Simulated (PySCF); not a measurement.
Run report: C6H7 (charge +1), excited-state calculation

C6H7, charge +1, SMILES C1=C[CH+]CC=C1, computed with TDDFT PBE0/def2-SVPD, vertical, gas phase, core orbitals frozen in the response (PySCF 2.14.0).

The geometry comes from this level: GFN2-xTB.

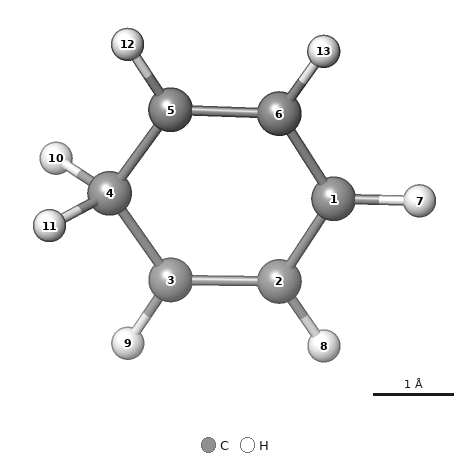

Figure 1. The structure as given in the input (ball-and-stick view, seen at a tilt; atoms are numbered from 1 in the order of the input). Bond lengths as drawn: C–C 1.37 to 1.46 Å and C–H 1.08 to 1.10 Å.

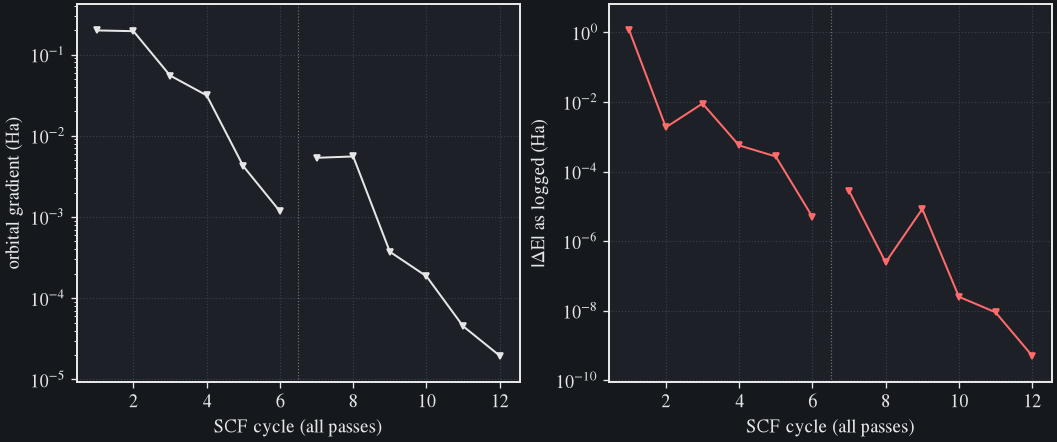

Figure 2. Convergence of the self-consistent field: orbital gradient and size of the energy change against the SCF cycle. The dotted line marks the change from a coarse to the final integration grid. The first 6 cycles use a coarse grid, the final grid takes over at cycle 7, and the field converges after 12 cycles in all.

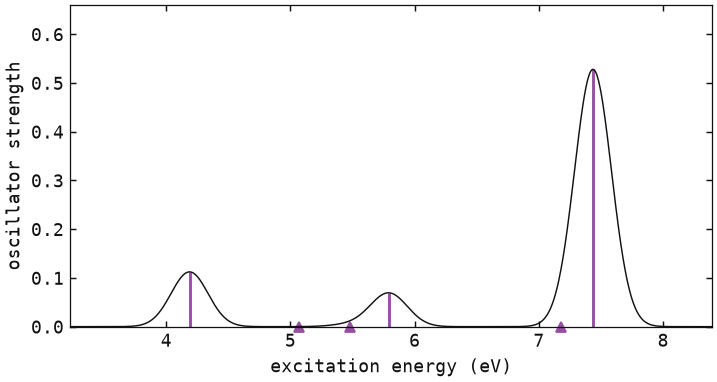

Figure 3. Computed excitations as sticks (degenerate states added up, dark ones marked on the axis), with a Gaussian envelope of 0.35 eV full width at half maximum, scaled to the tallest. Of the 6 states the lowest lies at 4.19 eV (f = 0.112); the strongest line is at 7.44 eV, or 167 nm (f = 0.528).

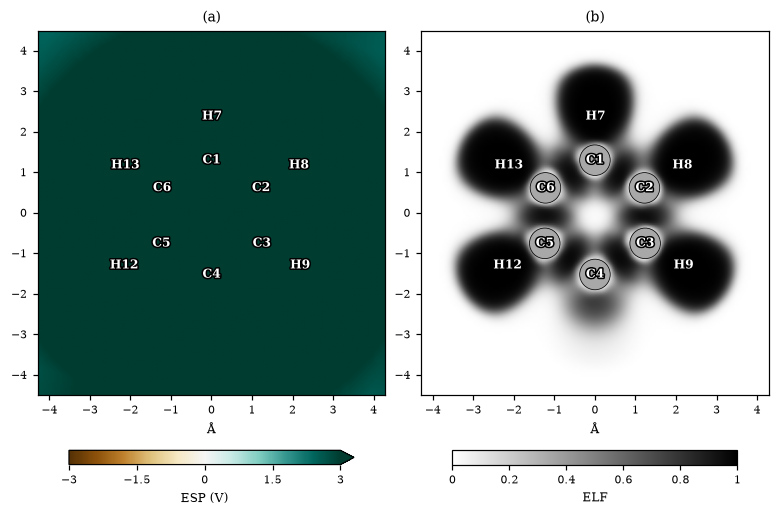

Figure 4. (a) electrostatic potential; (b) electron localisation function on the plane of atoms C3, C4 and C5. Grey discs, where drawn, cover atomic cores. The section cuts through C and H sites. The potential has no marked negative region in this plane.

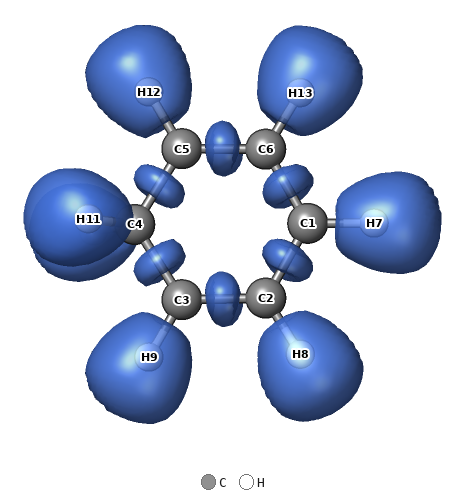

Figure 5. Isosurface of the ELF at 0.8 (blue), seen face on. Only the valence region is drawn (cores and ρ < 0.01 e/Å³ removed). The ELF exceeds this value in six regions between bonded C–C atoms (shared pairs) and seven regions around hydrogen nuclei. C–H (1.08 Å): the ELF climbs to about 1 towards the hydrogen; a covalent bond by its length.

The input that produced these results follows, with the program's output.

### The input
```
{"job": {"kind": "uv", "xc": "PBE0", "basis": "def2-SVPD", "nstates": 6, "ntriplets": 2}, "charge": 1, "multiplicity": 1}
C      1.426737     0.436291    -0.269167
C      1.141857    -0.927890    -0.141002
C     -0.141605    -1.338241     0.099632
C     -1.227976    -0.375298     0.226964
C     -0.867975     1.029806     0.085920
C      0.425849     1.407519    -0.153392
H      2.444799     0.746912    -0.461105
H      1.940113    -1.648910    -0.233836
H     -0.375169    -2.388793     0.201429
H     -2.041659    -0.628575    -0.475606
H     -1.761169    -0.532917     1.181388
H     -1.651341     1.769274     0.176192
H      0.683151     2.451308    -0.255145
```

The first line tells a small driver script what to run in PySCF; the rest is the geometry in Å.

Launch command:
```bash
OMP_NUM_THREADS=1 python <driver script> task.json out
```

### The program's output
```
coarse grid: 10856 points
cycle   1  E = -232.0593217976  dE =  1.134e+00  |g| = 1.979e-01  |ddm| = 1.352e+01
cycle   2  E = -232.0611818987  dE = -1.860e-03  |g| = 1.937e-01  |ddm| = 1.878e+00
cycle   3  E = -232.0701594677  dE = -8.978e-03  |g| = 5.514e-02  |ddm| = 5.746e-01
cycle   4  E = -232.0707205909  dE = -5.611e-04  |g| = 3.139e-02  |ddm| = 1.878e-01
cycle   5  E = -232.0709909983  dE = -2.704e-04  |g| = 4.210e-03  |ddm| = 1.019e-01
cycle   6  E = -232.0709959704  dE = -4.972e-06  |g| = 1.174e-03  |ddm| = 1.762e-02
final grid: 104856 points
cycle   7  E = -232.1061672201  dE = -2.784e-05  |g| = 5.349e-03  |ddm| = 1.747e-01
cycle   8  E = -232.1061669751  dE =  2.450e-07  |g| = 5.556e-03  |ddm| = 5.512e-02
cycle   9  E = -232.1061753608  dE = -8.386e-06  |g| = 3.730e-04  |ddm| = 2.624e-02
cycle  10  E = -232.1061753859  dE = -2.514e-08  |g| = 1.863e-04  |ddm| = 1.908e-03
cycle  11  E = -232.1061753949  dE = -9.002e-09  |g| = 4.519e-05  |ddm| = 5.754e-04
cycle  12  E = -232.1061753954  dE = -5.082e-10  |g| = 1.957e-05  |ddm| = 1.635e-04
converged SCF energy = -232.1061753954

Static polarisability (au): isotropic 61.485, principal 37.834 71.606 75.016

Singlet excitations
state   eV       nm        f      main configurations
  1   4.1877    296.1   0.11238   H->L 0.98
  2   5.0691    244.6   0.00000   H-2->L 0.99
  3   5.4769    226.4   0.00453   H-3->L 0.99
  4   5.7916    214.1   0.06894   H-1->L 0.79, H->L+1 0.20
  5   7.1768    172.8   0.00001   H-4->L 0.96
  6   7.4356    166.7   0.52794   H->L+1 0.71, H-1->L 0.18

Triplet excitations (Tamm-Dancoff, eV): 2.3960 3.9985
```

### Results in brief

```json
{"quantity": "outcome", "value": "converged"}
{"quantity": "total energy", "value": "−232.106175 hartree"}
{"quantity": "HOMO", "value": "−13.34 eV"}
{"quantity": "LUMO", "value": "−8.59 eV"}
{"quantity": "mean polarisability", "value": "61.49 a.u."}
{"quantity": "lowest singlet excitation", "value": "4.19 eV"}
{"quantity": "hardware", "value": "1 CPU thread, shared host"}
{"quantity": "wall time", "value": "16 s"}
{"quantity": "peak memory", "value": "0.78 GiB"}
```

Hardware: one thread of Arm Neoverse V2. The machine was shared with other jobs.
